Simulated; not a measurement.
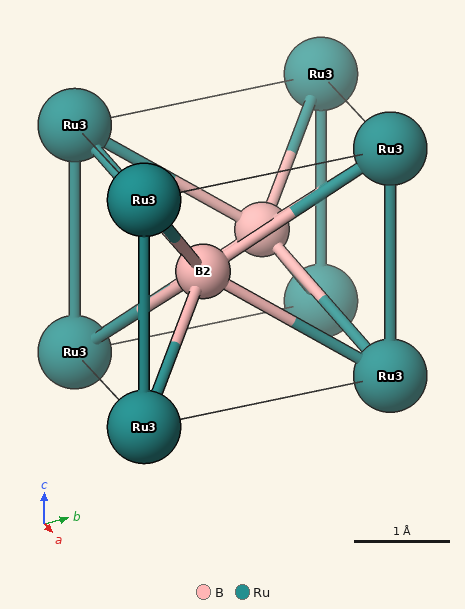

The structure as given in the input (ball-and-stick view of the cell of the calculation, seen slightly off an axis; atoms are numbered from 1 in the order of the input).

## Single-point calculation of RuB₂

The run: single-point calculation of RuB₂ (P6/mmm, 3 atoms in the cell). Method and program: DFT PBE, scalar-relativistic, plane waves, PAW, no spin polarisation.

The structure was made by swapping elements on the sites of another compound; it need not be a known phase. It belongs to a series of runs on one base structure; here: TbCd2 type (P6/mmm, No. 191). Figures and captions count atoms from 1; the log counts them from 0 in places.

Input file:
```yaml
crystal:
  lattice:
    - [3.4912862646, 0.0, 0.0]
    - [-1.7456431324, 3.0235425971, 0.0]
    - [0.0, 0.0, 2.4556457717]
  atoms:
    - { symbol: B, position: [0.3333333333, 0.6666666667, 0.5] }
    - { symbol: B, position: [0.6666666667, 0.3333333333, 0.5] }
    - { symbol: Ru, position: [0.0, 0.0, 0.0] }
basis:
  ecutwfc: 420
kpoints:
  mp_grid: { grid: [6, 6, 8] }
hamiltonian:
  xc: pbe
scf:
  occupations: { method: gaussian, width: 0.1 }
  lower_state_search: "off"
output:
  forces: true
  stress: true
  eigenvalues: true
```

Hardware: 1 thread of Arm Neoverse V2, 112 GiB of memory available, shared host.

Launch command:
```bash
dft run input.yaml --threads 1 --pin off --max-ram 2560MiB --backend cpu --events-out ev --progress --plain --runs-dir out
```

Log:
```
Engine: dft, aarch64-unknown-linux-gnu
Pseudopotentials: kind: paw
Pseudopotential: B, paw, valence charge 3, recommended cutoff 420 eV (normal), B.paw
Pseudopotential: Ru, paw, valence charge 16, recommended cutoff 420 eV (normal), Ru.paw
Functional definition: PBE
  parameter kappa = 0.804
  parameter beta = 0.06672455060314922
  exchange = pbe_x(kappa = kappa, mu = beta*pi^2/3)
  correlation = pbe_c(beta = beta)
Crystal: 3 atoms, lattice volume = 25.922 Å³
Basis set: ecut = 420 eV, 495 PW (Γ), exchange–correlation on 48×48×36 points (8 copies of the dense FFT grid, shifted against one another)
Bands: 15, of which v1, the nominal top of the filled ones, is band 11 counted from 1 (10 counted from 0)
Symmetry: 24 space group operations
Space group: P6/mmm (ITA 191), of the structure as read, at distance tolerance 3.0e-5 Å
k-points: 35 of 288
Non-local potential: B, projectors of the file, l = 0: 2, l = 1: 2, l = 2: 1
Non-local potential: Ru, projectors of the file, l = 0: 3, l = 1: 2, l = 2: 2, l = 3: 1
PAW form: soft (Blöchl's): semilocal exchange-correlation on the pseudo side does not see the compensation charge
PAW one-centre angular grid: B, 110 points (default); XC on 64 Gauss nodes
PAW one-centre angular grid: Ru, 590 points (default); XC on 64 Gauss nodes
Initial density: superposition of atomic densities (neutral atoms: chi_scale 0, normalization atom), corrected by the library's trained network
Initial wavefunctions: pseudopotential atomic-orbital guess
Functional: x = pbe(κ = 0.804, μ = 0.2195149727645171), c = pbe(β = 0.06672455060314922)
SCF iter   1: F=—  HF=-6188.900727 eV  |F-HF|=—  |Δ(HF+E_count)|=         —  Δρ=8.96e-3  dr2=2.44e-2  ethr=1.77e-3  ⟨swp⟩=5.0  Hψ=2485  notcnv=0
preconditioner: auto → none  [insulator: Δε(μ)=0.131 eV  Ē_g=8.820 eV  σ=0.100 eV  W_gap=0.52  n_scr=8 (ndim 8)  ℏωp=27.3 eV  f_vac=0.000  D(μ)=0.74/eV (n_scr^D=6)  ε∞_Penn≈10.6]
SCF iter   2: F=—  HF=-6188.896268 eV  |F-HF|=—  |Δ(HF+E_count)|=   4.46e-3  Δρ=2.99e-3  dr2=1.68e-3  ethr=1.11e-4  ⟨swp⟩=1.0  Hψ=806  notcnv=0
SCF iter   3: F=—  HF=-6188.895989 eV  |F-HF|=—  |Δ(HF+E_count)|=   2.79e-4  Δρ=7.77e-4  dr2=7.07e-5  ethr=7.65e-6  ⟨swp⟩=2.0  Hψ=608  notcnv=0
SCF iter   4: F=—  HF=-6188.896023 eV  |F-HF|=—  |Δ(HF+E_count)|=   3.37e-5  Δρ=1.03e-4  dr2=7.82e-7  ethr=3.21e-7  ⟨swp⟩=2.2  Hψ=781  notcnv=0
iter 5 did not close the SCF: its close was put off for the readings that it lacked (scf_convergence_deferred on its scf_iter line)
SCF iter   5: F=-6188.896023 eV  HF=-6188.896023 eV  |F-HF|=8.06e-9  |Δ(HF+E_count)|=   6.41e-7  Δρ=1.08e-5  dr2=1.33e-8  ethr=3.55e-9  ⟨swp⟩=2.3  Hψ=884  notcnv=0
SCF iter   6: F=-6188.896023 eV  HF=-6188.896023 eV  |F-HF|=1.64e-11  |Δ(HF+E_count)|=   4.02e-9  Δρ=2.42e-6  dr2=2.31e-10  ethr=6.03e-11  ⟨swp⟩=2.2  Hψ=1789  notcnv=0
SCF 1 converged in 6 iterations: F = -6188.896023 eV  dr2 = 2.31e-10
  greatest PAW one-centre occupation: 0.998 electrons in one spin orbital (limit 2), on the Ru atom at site 2 (counted from 0), in its partial waves of l = 0
```

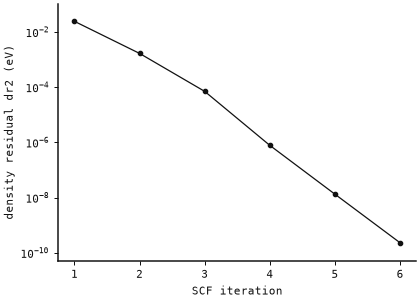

Convergence of the self-consistent field: density residual dr2 against the SCF iteration. The residual falls at every step.

```
SCF converged after 6 iterations
Free energy (F): -6188.896023 eV
Harris-Foulkes:  -6188.896023 eV  (|F-HF|=1.64e-11)
Internal energy: -6188.892087 eV  (E = F + TS)
E sigma→0 (E₀):  -6188.894055 eV
Entropy (-TS):   -0.003936 eV (-1.312 meV/atom)
Fermi energy:    19.252095 eV
--- Per-component energies (eV) ---
  E_band       = -62.345484
  E_kinetic    = 613.144023
  E_local      = -1661.621013  (includes V_loc(G=0)·N_el)
  E_nonlocal   = 366.821935
  E_hartree    = 581.809801
  E_xc         = -255.021904
  E_vxc        = -316.036623  (∫ρ·V_xc dr)
  E_paw        = -3618.755320  (= ΣΔE_a)
  E_vpaw       = -228.273122  (= ΣTr[D̂ρ^β])
  E_aug_tail   = -0.000155  (compensation charges beyond the density's cutoff)
  E_ewald      = -2215.269454
  E_smearing   = -0.003936  (= −TS)
  E_closure    = -0.000000  (closes the sum)
  Σ components = -6188.896023   (vs F -6188.896023, Δ=0.00e0)
--- Forces (eV/Å), atoms counted from 1 ---
  atom   1  B     -0.00000000    -0.00000000    -0.00000000
  atom   2  B      0.00000000     0.00000000     0.00000000
  atom   3  Ru    -0.00000000    -0.00000000     0.00000000
  max |Σ_I F_I| component: 1.85e-17 eV/Å
--- Stress (GPa, compression-positive) ---
      -27.888368      -0.000000      -0.000000
       -0.000000     -27.888368      -0.000000
       -0.000000      -0.000000      57.445902
  P = ⅓ Tr σ = 0.5564 GPa (5.564 kbar)
--- Band table (eV; the first three rows and the last of 35) ---
  k-point 0: bands = ["-54.1658", "-24.1733", "-24.1733", "-23.6711", "4.6300", "12.0576", "12.0576", "13.1889", "18.5564", "18.9137", "18.9137", "20.8804", "20.8804", "22.1971", "22.9390"]
  k-point 1: bands = ["-54.1406", "-24.1500", "-24.1500", "-23.8733", "5.0048", "12.3726", "12.3726", "13.7057", "17.1907", "17.1907", "18.7125", "20.8828", "22.4569", "22.4569", "22.7959"]
  k-point 2: bands = ["-54.0793", "-24.3462", "-24.0934", "-24.0934", "6.0697", "13.2996", "13.2996", "14.1057", "15.2137", "15.2137", "19.1524", "19.6343", "21.0629", "21.0629", "25.4116"]
  k-point 34: bands = ["-53.9873", "-24.9678", "-24.0538", "-24.0538", "9.5371", "9.5371", "13.4852", "13.4852", "14.5795", "18.7607", "19.9833", "19.9833", "20.4297", "20.4297", "26.6717"]
```

Summary:

| quantity | value |
| --- | --- |
| outcome | converged |
| space group (tolerance 0.01 Å) | P6/mmm (191) |
| electrons treated | 22 |
| free energy | −6188.8960 eV |
| Fermi energy | 19.252 eV |
| gap on the k-point mesh | none (metallic) |
| pressure | 0.56 GPa |
| largest force (length of the vector) | under 0.001 eV/Å |
| wall time | 0.9 s |
| peak memory | 0.27 GiB |
